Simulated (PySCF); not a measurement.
Excited-state calculation, with input and output: C3H11GeN

- system: C3H11GeN
- method: TDDFT PBE0/def2-SVPD, vertical, gas phase, core orbitals frozen in the response (PySCF 2.14.0)

The geometry comes from this level: GFN2-xTB.

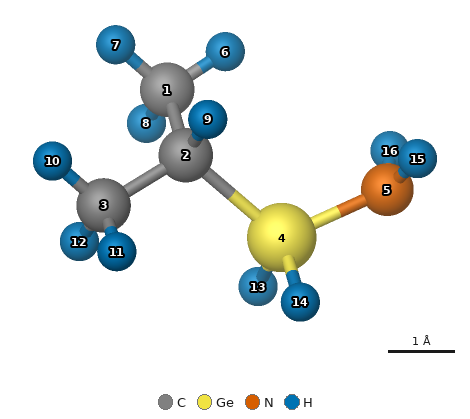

*The structure as given in the input (ball-and-stick view, seen at a tilt; atoms are numbered from 1 in the order of the input). Sticks mark near contacts.*

Bond lengths as drawn: C–C 1.52 Å, C–Ge 2.01 Å, C–H 1.09 to 1.10 Å, Ge–H 1.51 Å, Ge–N 1.82 Å and H–N 1.01 Å.

### Input
```
{"job": {"kind": "uv", "xc": "PBE0", "basis": "def2-SVPD", "nstates": 6, "ntriplets": 2}, "charge": 0, "multiplicity": 1}
C     -0.922869     1.318149     0.106794
C     -0.551930    -0.131317     0.390391
C     -1.626720    -1.075728    -0.130301
Ge     1.237604    -0.583859    -0.409644
N      2.667290     0.374490     0.173302
H     -0.176459     1.998098     0.517493
H     -1.887719     1.565072     0.548913
H     -0.986782     1.488961    -0.967438
H     -0.475983    -0.263289     1.475789
H     -2.587452    -0.858432     0.335956
H     -1.365007    -2.110679     0.083709
H     -1.737105    -0.967730    -1.207903
H      1.232311    -0.368275    -1.899338
H      1.607197    -2.016159    -0.126189
H      2.897975     0.280904     1.152854
H      2.668049     1.358737    -0.055801
```

The first line tells a small driver script what to run in PySCF; the rest is the geometry in Å.

Run as:
```bash
OMP_NUM_THREADS=1 python <driver script> task.json out
```

### The program's output
```
coarse grid: 55272 points
cycle   1  E = -2251.7798073295  dE = -4.208e-01  |g| = 6.030e-01  |ddm| = 5.020e+00
cycle   2  E = -2251.7308670210  dE =  4.894e-02  |g| = 7.762e-01  |ddm| = 2.518e+00
cycle   3  E = -2251.8500685142  dE = -1.192e-01  |g| = 6.772e-02  |ddm| = 1.402e+00
cycle   4  E = -2251.8509871219  dE = -9.186e-04  |g| = 2.622e-02  |ddm| = 1.514e-01
cycle   5  E = -2251.8511248283  dE = -1.377e-04  |g| = 6.763e-03  |ddm| = 4.095e-02
cycle   6  E = -2251.8511362736  dE = -1.145e-05  |g| = 1.985e-03  |ddm| = 1.459e-02
cycle   7  E = -2251.8511372416  dE = -9.680e-07  |g| = 2.858e-04  |ddm| = 3.102e-03
final grid: 116752 points
cycle   8  E = -2251.8511165043  dE = -7.743e-08  |g| = 3.077e-04  |ddm| = 8.489e-03
cycle   9  E = -2251.8511165004  dE =  3.937e-09  |g| = 3.520e-04  |ddm| = 1.089e-03
cycle  10  E = -2251.8511165280  dE = -2.761e-08  |g| = 2.346e-05  |ddm| = 4.939e-04
cycle  11  E = -2251.8511165281  dE = -1.319e-10  |g| = 7.329e-06  |ddm| = 5.270e-05
```

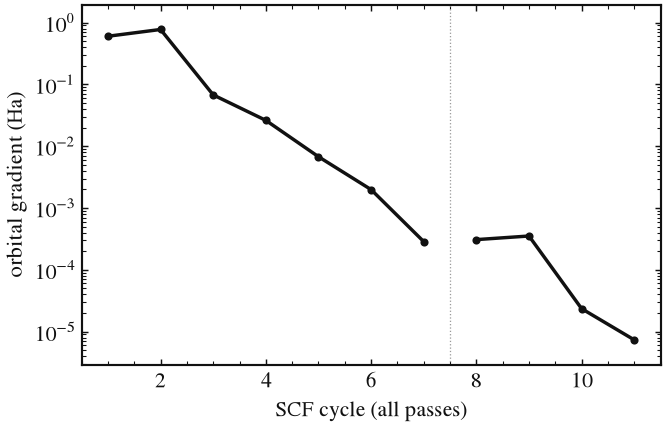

*Convergence of the self-consistent field: orbital gradient against the SCF cycle. The dotted line marks the change from a coarse to the final integration grid.*

The first 7 cycles use a coarse grid, the final grid takes over at cycle 8, and the field converges after 11 cycles in all.

```
converged SCF energy = -2251.8511165281

Static polarisability (au): isotropic 77.128, principal 67.295 75.780 88.308

Singlet excitations
state   eV       nm        f      main configurations
  1   5.9272    209.2   0.02546   H->L 0.95
  2   6.6555    186.3   0.00561   H->L+1 0.93
  3   7.2279    171.5   0.01278   H->L+2 0.83, H->L+3 0.12
  4   7.3457    168.8   0.05175   H->L+3 0.80, H->L+2 0.12
  5   7.5311    164.6   0.01342   H->L+4 0.60, H-1->L 0.25, H->L+5 0.10
  6   7.6896    161.2   0.09649   H-1->L 0.53, H->L+4 0.31

Triplet excitations (Tamm-Dancoff, eV): 5.6006 6.4868
```

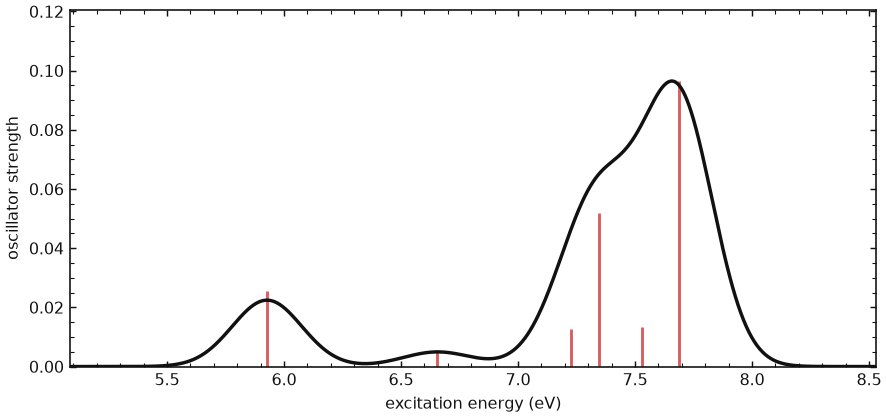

*Computed excitations as sticks (degenerate states added up, dark ones marked on the axis), with a Gaussian envelope of 0.35 eV full width at half maximum, scaled to the tallest.*

Of the 6 states the lowest lies at 5.93 eV (f = 0.025); the strongest line is at 7.69 eV, or 161 nm (f = 0.096).

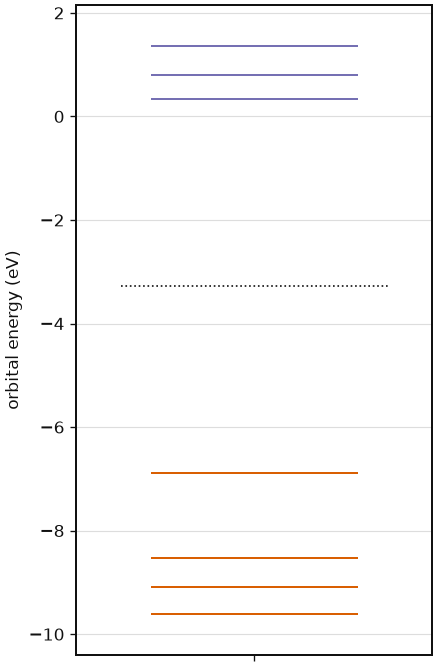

*Orbital energies near the frontier; the dotted line parts filled from empty levels, and levels within 0.02 eV of each other stand side by side.*

Highest filled −6.88 eV, lowest empty 0.34 eV, 7.22 eV apart.

### Key numbers

| quantity | value |
| --- | --- |
| outcome | converged |
| total energy | −2251.851117 hartree |
| HOMO | −6.88 eV |
| LUMO | 0.34 eV |
| dipole moment | 1.63 D |
| mean polarisability | 77.13 a.u. |
| lowest singlet excitation | 5.93 eV |
| hardware | 1 CPU thread, shared host |
| wall time | 32 s |
| peak memory | 0.88 GiB |

### Notes

Spin–orbit coupling is left out, which matters for the heavy atoms.

Hardware used: one thread of Intel Xeon Platinum 8259CL. The machine was shared with other jobs.
